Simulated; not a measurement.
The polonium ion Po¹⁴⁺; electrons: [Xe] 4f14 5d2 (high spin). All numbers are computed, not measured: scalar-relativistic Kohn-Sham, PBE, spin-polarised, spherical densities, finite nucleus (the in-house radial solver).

Wanted: the number of electrons inside radius r (solid) and the radial density 4πr²ρ (dashed).

The count levels off at 70 electrons. Half of them lie within 0.296 bohr, 90 % within 0.788 bohr and 99 % within 1.31 bohr. The radial density has minima at 0.0199, 0.0852 and 0.243 bohr, where the count stands at 1.9, 10.9 and 30.2; these part the shells that the density resolves.

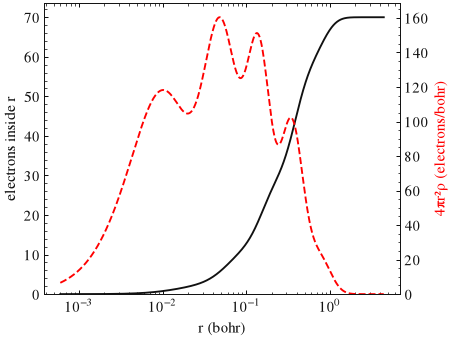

Timing: the run behind this took 0.29 s of wall time on one thread (processor not recorded).
